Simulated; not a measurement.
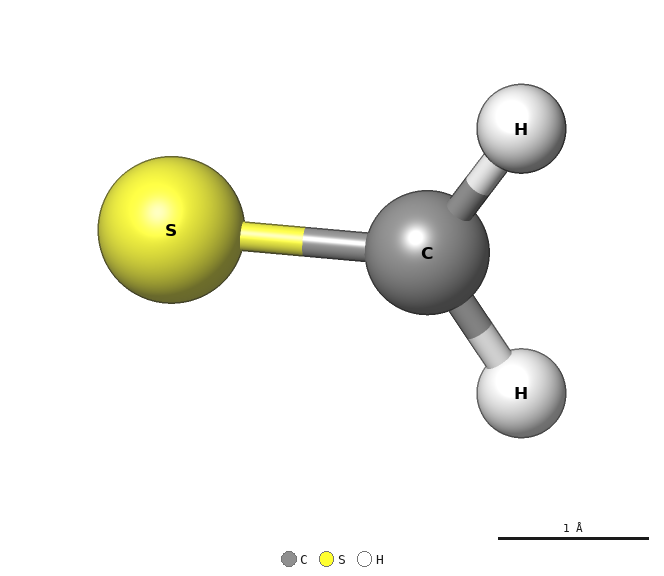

Charge 0, singlet. Geometry: a fixed input geometry, not necessarily a minimum. Basis: def2-TZVP. Computed at fixed atoms with the program. R, U and RO name restricted, unrestricted and restricted open-shell orbitals; core potentials come with def2 and Stuttgart sets past Kr, some runs use density fitting (about 1 meV), and each entry rests on the lowest determinant that the runs found.

```xyz
4
charge 0, multiplicity 1
C     0.0000    0.0000   -1.1034
S     0.0000    0.0000    0.6315
H     0.0000   -1.0041   -1.7418
H     0.0000    1.0041   -1.7418
```

Give total energies (hartree) and correlation energies for R-MP2 (6 frozen); RHF.

```tsv
method	energy (Eh)	correlation (mEh)
RHF	-436.5220	–
R-MP2 (6 frozen)	-436.8566	-334.6
```
